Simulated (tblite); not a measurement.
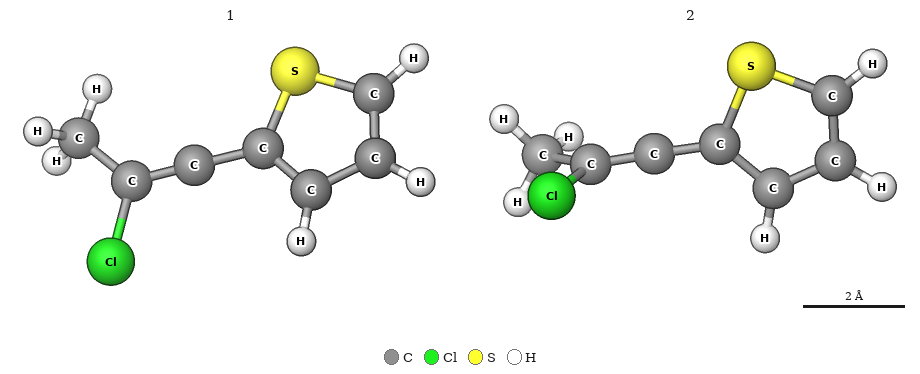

Two geometries of C7H6ClS (multiplicity 2), drawn at one scale. One is the start of a relaxation, the other its converged end. Style: ball-and-stick. Shown at a tilt.

Computed with GFN2-xTB geometry optimisation, gas phase (tblite). 

Which one is relaxed?

Structure 2 is the relaxed one. After 228 geometry steps the energy has fallen by 79.2 kJ/mol. The largest move after the best rigid fit is that of the Cl atom, 1.91 Å. Largest moves by element: Cl 1.91 Å, H 1.32 Å, S 1.16 Å, C 0.59 Å. Among the contacts that change: C–C 1.425 → 1.335 Å, C–S 1.717 → 1.779 Å, C–Cl 1.725 → 1.786 Å, C–C 1.432 → 1.386 Å. Bond angles that change, for instance: C–C–C 179.4° → 171.8°, C–C–Cl 118.1° → 112.6°, Cl–C–C 115.1° → 118.8°. Cost: 2.2 s on 1 thread of Arm Neoverse V1 (shared host).
